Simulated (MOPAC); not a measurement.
# BGeH4Cl (SMILES Cl[BH][GeH3]): PM7

Aim: the vertical ionisation energy of BGeH4Cl at PM7, from 2 runs. 

The calculation is run with MOPAC 23.2.5.

5 further runs of the same task are left out: 1 that didn't finish, 4 set aside as unsound or not needed.

## 1. The system as given

The species is BGeH4Cl (7 atoms), meant as a singlet with charge 0. As SMILES, `Cl[BH][GeH3]`. Geometry: optimised at PM7.

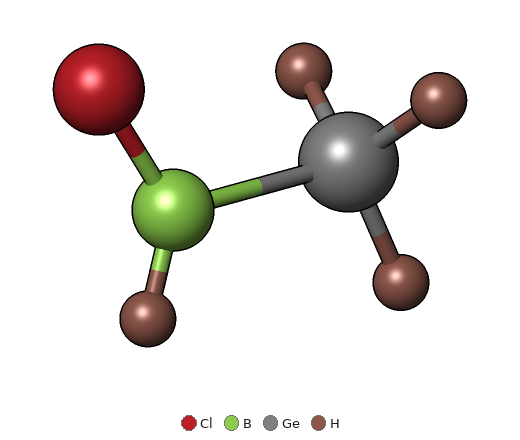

Viewed from a chosen angle; chlorine red, boron green, germanium grey, hydrogen brown.

## 2. The harmonic vibrations at PM7

mol.mop

```
pm7 force thermo(298,398,100) threads=1 aux(precision=6)
BClGeH4, PM7

Cl    -1.991606 +1    -1.551076 +1     0.073175 +1
B     -0.339999 +1    -1.271740 +1     0.200510 +1
Ge     0.383825 +1     0.855695 +1    -0.128657 +1
H      0.528534 +1    -2.026165 +1     0.440410 +1
H     -0.030141 +1     1.205451 +1    -1.528709 +1
H     -0.336713 +1     1.684583 +1     0.894853 +1
H      1.872757 +1     0.889629 +1     0.052903 +1
```

Run with:

```bash
$ mopac mol.mop
```

mol.out:

```text
MOPAC v23.2.5
PM7 CALCULATION RESULTS
[...]
           Empirical Formula: H4 Cl B Ge  =     7 atoms
      MOLECULAR POINT GROUP   :   Cs
[...]
 DIPOLE           X         Y         Z       TOTAL
 POINT-CHG.     0.853    -0.604    -0.001     1.045
 HYBRID        -0.225     0.297    -0.000     0.372
 SUM            0.628    -0.307    -0.001     0.699
          GRADIENT NORM =   0.01028
[...]
         ENERGY IS NOT MEANINGFULL. ZERO POINT ENERGY PRINTED
[...]
 FREQUENCY           -58.43         Ge3 -- H 7         +31.6% (-99.9%)      0.0%
[...]
 FREQUENCY           114.31         B 2 -- Ge3         +41.4% (314.7%)     23.2%
[...]
 FREQUENCY          1986.73         Ge3 -- H 6         +50.0% ( 73.6%)     99.6%
[...]
 FREQUENCY          1997.33         Ge3 -- H 7         +65.3% ( 84.0%)     99.9%
[...]
 FREQUENCY          2256.94         Ge3 -- H 7         +35.1% ( 54.3%)    100.0%
[...]
 FREQUENCY          2636.10         B 2 -- H 4         +98.0% (100.0%)    100.0%
[...]
   TEMP. (K)   PARTITION FUNCTION   H.O.F.    ENTHALPY  HEAT CAPACITY ENTROPY
                                   KCAL/MOL   CAL/MOLE    CAL/K/MOL  CAL/K/MOL
 298.00  VIB.     0.1869D+02                  1930.4700    12.9508    12.2966
         ROT.     0.1016D+06                   888.2803     2.9808    25.8907
         INT.     0.1899D+07                  2818.7503    15.9316    38.1873
         TRA.     0.1317D+28                  1480.4672     4.9680    40.3300
         TOT.                       35.832    4299.2174    20.8996    78.5174
 298.00  VIB.     0.1869D+02                  1930.4700    12.9508    12.2966
         ROT.     0.1016D+06                   888.2803     2.9808    25.8907
[...]
           FORCE CONSTANT IN CARTESIAN COORDINATES (Millidynes/A)
    ATOM   CHEMICAL       X               Y               Z
   NUMBER   SYMBOL  FORCE CONSTANT  FORCE CONSTANT  FORCE CONSTANT
      1      Cl        3.890680        0.180150        0.048136
      2       B        5.338982        3.415896        0.542807
      3      Ge        2.962781        2.026398        3.089113
      4       H        1.772066        2.358811        0.089560
      5       H        0.435952        0.651324        1.836487
      6       H        0.435867        0.651163        1.836732
      7       H        2.495914        0.256897        0.228925
[...]
 * JOB ENDED NORMALLY *
[...]
```

Run time: 0.08 s. Hardware: 1 thread of Intel Xeon 6975P-C (Granite Rapids), shared host.

## 3. The doublet cation: the energy at PM7

job.mop

```
PM7 1SCF CHARGE=1 UHF DISP THREADS=1 AUX(PRECISION=6)
BClGeH4, PM7

Cl    -1.991606 +1    -1.551076 +1     0.073175 +1
B     -0.339999 +1    -1.271740 +1     0.200510 +1
Ge     0.383825 +1     0.855695 +1    -0.128657 +1
H      0.528534 +1    -2.026165 +1     0.440410 +1
H     -0.030141 +1     1.205451 +1    -1.528709 +1
H     -0.336713 +1     1.684583 +1     0.894853 +1
H      1.872757 +1     0.889629 +1     0.052903 +1
```

Run with:

```bash
$ mopac job.mop
```

job.out, shortened:

```text
MOPAC v23.2.5
PM7 CALCULATION RESULTS
[...]
           Empirical Formula: H4 Cl B Ge  =     7 atoms
      MOLECULAR POINT GROUP   :   Cs
[...]
     SCF FIELD WAS ACHIEVED
[...]
                              SUM =        252.19541 KCAL/MOL = FINAL HEAT OF FORMATION
          TOTAL ENERGY            =       -454.06364 EV
          ELECTRONIC ENERGY       =      -1034.21085 EV
          CORE-CORE REPULSION     =        580.14722 EV
          COSMO AREA              =        120.44 SQUARE ANGSTROMS
          COSMO VOLUME            =        109.53 CUBIC ANGSTROMS
          IONIZATION POTENTIAL    =         14.668167 EV
          ALPHA SOMO LUMO (EV)    =        -14.668 -6.612
          BETA  SOMO LUMO (EV)    =        -16.435 -9.164
          NO. OF ALPHA ELECTRONS  =          9
          NO. OF BETA  ELECTRONS  =          8
          MOLECULAR WEIGHT        =        122.8846         POINT GROUP:  Cs
[...]
                             CARTESIAN COORDINATES
   1   Cl       -1.991606000    -1.551076000     0.073175000
   2    B       -0.339999000    -1.271740000     0.200510000
   3   Ge        0.383825000     0.855695000    -0.128657000
   4    H        0.528534000    -2.026165000     0.440410000
   5    H       -0.030141000     1.205451000    -1.528709000
   6    H       -0.336713000     1.684583000     0.894853000
   7    H        1.872757000     0.889629000     0.052903000
           Empirical Formula: H4 Cl B Ge  =     7 atoms
      MOLECULAR POINT GROUP   :   Cs
[...]
              NET ATOMIC CHARGES AND DIPOLE CONTRIBUTIONS
  ATOM NO.   TYPE          CHARGE      No. of ELECS.   s-Pop       p-Pop       d-Pop
    1         Cl           0.109889        6.8901     1.98864     4.89913     0.00234
    2          B           0.410002        2.5900     0.85455     1.73544
    3         Ge           0.119888        3.8801     1.08595     2.79417
    4          H           0.085125        0.9149     0.91488
    5          H           0.088597        0.9114     0.91140
    6          H           0.088284        0.9117     0.91172
    7          H           0.098217        0.9018     0.90178
 DIPOLE           X         Y         Z       TOTAL
 POINT-CHG.     1.179    -1.822     0.478     2.222
 HYBRID        -0.391     0.155    -0.073     0.427
 SUM            0.787    -1.667     0.405     1.887
[...]
                    (S**2)  =    0.754519
[...]
 * JOB ENDED NORMALLY *
[...]
```

Run time: 0.02 s. Hardware: 1 thread of Intel Xeon 6975P-C (Granite Rapids), shared host.

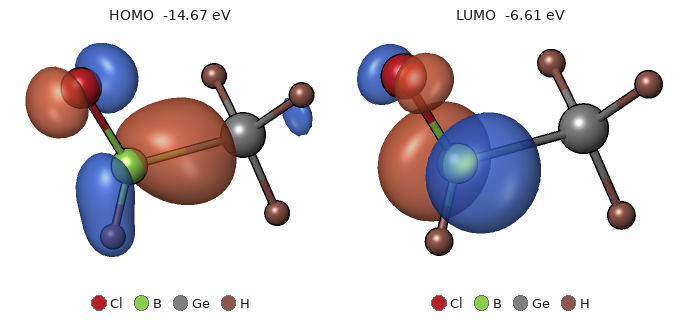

Frontier orbitals of this run (spin up), surfaces at ±0.2 Å^-3/2.

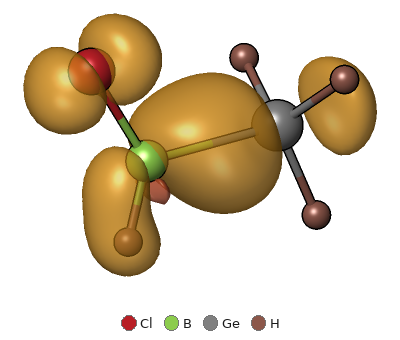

Spin density, surfaces at ±0.03 e/Å³.

## 4. Results

At PM7:

| quantity | value |
| --- | --- |
| run 2, PM7: heat of formation | 35.8 kcal/mol |
| run 2, PM7: lowest harmonic wavenumber | 58i cm⁻¹ (imaginary) |
| run 2, PM7: highest harmonic wavenumber | 2636 cm⁻¹ |
| doublet cation: total energy | -16.68653 Eh |
| doublet cation: HOMO energy (over α and β) | -14.67 eV |
| doublet cation: LUMO energy (over α and β) | -9.16 eV |
| doublet cation: dispersion energy | -0.93 kJ/mol |
| doublet cation: heat of formation | 252.2 kcal/mol |
| doublet cation: ⟨S²⟩ | 0.755 |
| vertical ionisation energy (to the doublet cation) | 9.382 eV |

Removing an electron at fixed nuclei costs 9.38 eV (905 kJ/mol). 1 mode is imaginary (lowest 58i cm⁻¹): a first-order saddle point.
